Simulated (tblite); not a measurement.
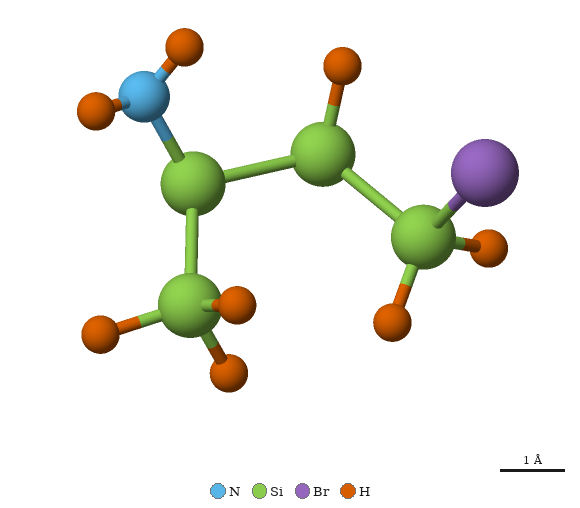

This is the input geometry for a relaxation of Si4NH9Br (multiplicity 2). Style: ball-and-stick. Shown at a tilt.

Level of theory: GFN2-xTB geometry optimisation, gas phase in tblite 0.8.0.

```xyz
15

N    -1.8197    1.9998   -0.4237
Si   -0.9745    0.5503   -0.9155
Si   -1.6705   -1.3341   -0.0015
Si    1.2237    0.7528   -0.7870
Si    2.1530   -0.7362    0.6026
Br    2.4604    0.1358    2.6610
H    -2.7966    1.8670   -0.1002
H    -1.2662    2.6863    0.1326
H    -1.4890   -1.4273    1.4446
H    -3.0937   -1.6089   -0.3622
H    -0.9196   -2.4639   -0.5845
H     1.5071    2.0817   -0.2272
H     1.7711    0.5480   -2.1086
H     3.4829   -1.0406    0.0032
H     1.4272   -2.0026    0.6447
```

Question: Predict the outcome.

Answer: After 195 geometry steps the energy has fallen by 18.0 kcal/mol. H15 moves most after the best rigid fit: 2.74 Å. By element the largest moves are H 2.74 Å, Br 1.71 Å, N 0.96 Å, Si 0.92 Å. Some distances before and after: Si2–Si4 2.211 → 2.320 Å, Si2–Si3 2.207 → 2.314 Å, Si4–Si5 2.239 → 2.324 Å, Si4–H13 1.445 → 1.477 Å. Among the angles between lasting bonds that change: Si3–Si2–Si4 111.6° → 125.0°, Si4–Si5–H14 104.9° → 117.0°, Br6–Si5–H15 112.1° → 100.3°. Among other motions, groups turn about Si2–Si4 by about 60°. The run took 2.2 s on 1 thread of Arm Neoverse V1, on a shared host.

Step by step:

| step | E − E(0), kcal/mol |
| --- | --- |
| 0 | 0.00 |
| 1 | -4.18 |
| 2 | -6.48 |
| 3 | -7.70 |
| 4 | -10.05 |
| 5 | -10.99 |
| 6 | -11.71 |
| 7 | -12.32 |
| 8 | -12.77 |
| 9 | -13.15 |
| 10 | -13.39 |
| 20 | -14.58 |
| 29 | -15.25 |
| 39 | -15.82 |
| 49 | -16.02 |
| 59 | -16.21 |
| 68 | -16.42 |
| 78 | -16.64 |
| 88 | -17.03 |
| 98 | -17.26 |
| 107 | -17.37 |
| 117 | -17.51 |
| 127 | -17.56 |
| 137 | -17.61 |
| 146 | -17.71 |
| 156 | -17.80 |
| 166 | -17.85 |
| 176 | -17.90 |
| 185 | -17.95 |
| 195 | -17.98 |

The structure at the end:

```xyz
15

N    -1.2952    1.6534    0.3010
Si   -1.0568    0.4017   -0.8841
Si   -2.3576   -1.3798   -0.1868
Si    1.2516    0.3563   -1.1071
Si    2.6845    0.0056    0.6891
Br    1.4975   -1.1916    2.1936
H    -2.1923    1.7853    0.7375
H    -0.8117    2.5348    0.2451
H    -2.3000   -1.8245    1.2049
H    -3.7678   -1.0774   -0.4792
H    -1.9689   -2.5130   -1.0338
H     1.7831    1.5938   -1.7210
H     1.5900   -0.7030   -2.0792
H     3.0407    1.1763    1.4940
H     3.8984   -0.8098    0.6042
```

The end point in the same view:

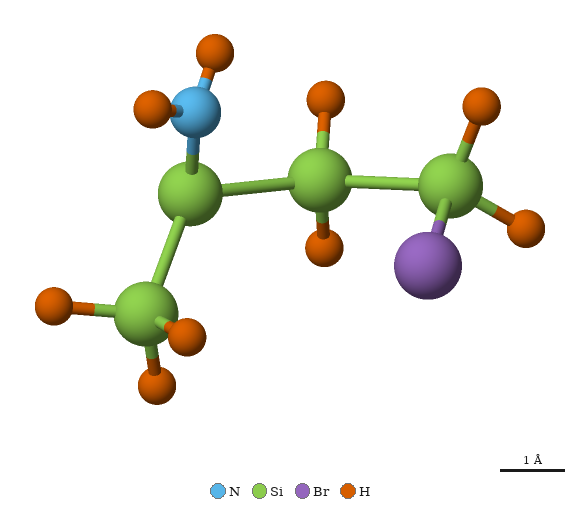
